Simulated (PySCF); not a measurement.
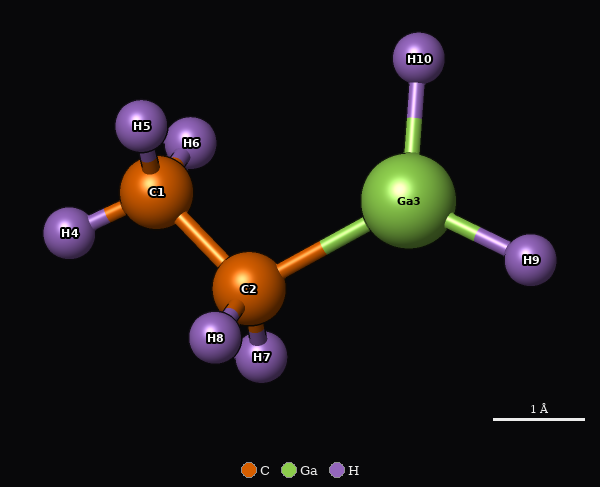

The structure (ball-and-stick view, seen at a tilt; atoms are numbered from 1 in the order of the input). Sticks mark near contacts.

Spin–spin coupling calculation of C$_{2}$H$_{7}$Ga

C$_{2}$H$_{7}$Ga, SMILES C[CH2][GaH2], computed with OPBE/LANL2DZ indirect spin-spin coupling, non-relativistic, gas phase (PySCF 2.14.0).

Some settings of this run were made unusual or wrong on purpose. The geometry comes from this level: GFN2-xTB. Figures and captions count atoms from 1; the log counts them from 0 in places.

### The input
```
{"job": {"kind": "j", "xc": "OPBE", "basis": "LANL2DZ", "scf": {"level_shift": 2.0, "max_cycle": 70}}, "charge": 0, "multiplicity": 1}
C     -1.107385     0.392817     0.513656
C     -0.353602    -0.473440    -0.503630
Ga     1.642231    -0.123661    -0.256442
H     -2.187066     0.274168     0.422343
H     -0.817478     0.124694     1.532310
H     -0.864320     1.448406     0.368728
H     -0.677371    -0.227238    -1.522276
H     -0.594640    -1.532790    -0.353503
H      2.839039    -0.822911    -1.034876
H      2.129475     0.944608     0.811162
```

The first line tells a small driver script what to run in PySCF; the rest is the geometry in Å.

Launch command:
```bash
OMP_NUM_THREADS=1 python <driver script> task.json out
```

### The program's output
```
final grid: 73312 points
cycle   1  E = -82.2614455398  dE = -9.967e+00  |g| = 1.500e+00  |ddm| = 3.226e+00
cycle   2  E = -82.3835168172  dE = -1.221e-01  |g| = 3.074e-01  |ddm| = 3.163e-01
cycle   3  E = -82.4039634147  dE = -2.045e-02  |g| = 1.713e-01  |ddm| = 2.199e-01
cycle   4  E = -82.4117305960  dE = -7.767e-03  |g| = 1.291e-01  |ddm| = 1.654e-01
cycle   5  E = -82.4164476914  dE = -4.717e-03  |g| = 9.719e-02  |ddm| = 1.213e-01
cycle   6  E = -82.4191836436  dE = -2.736e-03  |g| = 7.594e-02  |ddm| = 9.459e-02
cycle   7  E = -82.4208518324  dE = -1.668e-03  |g| = 6.078e-02  |ddm| = 7.313e-02
cycle   8  E = -82.4219317667  dE = -1.080e-03  |g| = 4.924e-02  |ddm| = 5.763e-02
cycle   9  E = -82.4226529712  dE = -7.212e-04  |g| = 4.014e-02  |ddm| = 4.583e-02
cycle  10  E = -82.4231382900  dE = -4.853e-04  |g| = 3.276e-02  |ddm| = 3.700e-02
[... 40 cycles left out ...]
cycle  51  E = -82.4242481902  dE = -2.983e-09  |g| = 8.350e-05  |ddm| = 6.200e-05
cycle  52  E = -82.4242481926  dE = -2.340e-09  |g| = 7.406e-05  |ddm| = 5.409e-05
cycle  53  E = -82.4242481944  dE = -1.827e-09  |g| = 6.586e-05  |ddm| = 4.734e-05
cycle  54  E = -82.4242481958  dE = -1.436e-09  |g| = 5.858e-05  |ddm| = 4.137e-05
cycle  55  E = -82.4242481970  dE = -1.129e-09  |g| = 5.215e-05  |ddm| = 3.620e-05
cycle  56  E = -82.4242481979  dE = -8.894e-10  |g| = 4.642e-05  |ddm| = 3.167e-05
cycle  57  E = -82.4242481986  dE = -7.008e-10  |g| = 4.139e-05  |ddm| = 2.774e-05
cycle  58  E = -82.4242481991  dE = -5.550e-10  |g| = 3.687e-05  |ddm| = 2.432e-05
cycle  59  E = -82.4242481996  dE = -4.377e-10  |g| = 3.289e-05  |ddm| = 2.132e-05
cycle  60  E = -82.4242481999  dE = -3.452e-10  |g| = 2.942e-05  |ddm| = 1.877e-05
level shift removed, Fock matrix diagonalised once more
converged SCF energy = -82.4242481999

Indirect spin-spin couplings (Hz)
  i      j    bonds     total        FC       PSO       DSO        SD
  0 C    1 C    1     33.762    33.759    -0.113     0.116         -
  0 C    3 H    1    129.978   128.639     0.719     0.620         -
  0 C    4 H    1    131.694   130.348     0.720     0.625         -
  0 C    5 H    1    131.881   130.541     0.715     0.625         -
  0 C    6 H    2     -4.286    -4.182     0.192    -0.297         -
  0 C    7 H    2     -4.157    -4.053     0.195    -0.299         -
  0 C    8 H    3      4.220     4.269     0.055    -0.104         -
  0 C    9 H    3      2.713     2.674     0.024     0.015         -
  1 C    3 H    2     -5.228    -5.156     0.273    -0.346         -
  1 C    4 H    2     -4.414    -4.309     0.210    -0.315         -
  1 C    5 H    2     -4.530    -4.424     0.208    -0.313         -
  1 C    6 H    1    132.789   131.306     0.895     0.588         -
  1 C    7 H    1    133.254   131.779     0.888     0.587         -
  1 C    8 H    2     16.479    16.517    -0.078     0.039         -
  1 C    9 H    2     12.237    12.316    -0.105     0.026         -
  3 H    4 H    2    -16.643   -14.864     0.926    -2.705         -
  3 H    5 H    2    -16.669   -14.889     0.923    -2.703         -
  3 H    6 H    3      3.520     4.072     0.195    -0.748         -
  3 H    7 H    3      2.822     3.419     0.219    -0.817         -
  3 H    8 H    4      5.742     6.246     0.291    -0.796         -
  3 H    9 H    4     -0.864    -0.142     0.350    -1.072         -
  4 H    5 H    2    -17.632   -15.914     0.890    -2.608         -
  4 H    6 H    3     12.887    14.988     0.848    -2.948         -
  4 H    7 H    3      3.110     3.685     0.212    -0.787         -
  4 H    8 H    4      0.442     0.637     0.113    -0.308         -
  4 H    9 H    4      0.348     0.172    -0.154     0.330         -
  5 H    6 H    3      2.611     3.224     0.231    -0.844         -
  5 H    7 H    3     12.760    14.859     0.848    -2.948         -
  5 H    8 H    4      0.618     0.816     0.114    -0.312         -
  5 H    9 H    4      0.377     0.137    -0.189     0.428         -
  6 H    7 H    2    -18.928   -17.428     0.938    -2.438         -
  6 H    8 H    3     -2.338    -2.158     0.095    -0.275         -
  6 H    9 H    3     -0.435     0.050     0.226    -0.712         -
  7 H    8 H    3     -2.283    -2.118     0.080    -0.246         -
  7 H    9 H    3     -0.015     0.494     0.235    -0.744         -
  8 H    9 H    2     27.963    28.159    -0.011    -0.185         -
```

### Outcome

- outcome: converged
- total energy: −82.424248 hartree
- HOMO: −6.31 eV
- LUMO: −2.08 eV
- dipole moment: 0.95 D
- hardware: 1 CPU thread, shared host
- wall time: 8.6 s
- peak memory: 0.3 GiB

Some settings of this run were drawn to be unusual or wrong. It converged; results that depend on the unusual settings are not reference values. Spin–orbit coupling is left out, which matters for the heavy atoms.

Hardware: one thread of Arm Neoverse V2. The machine was shared with other jobs.
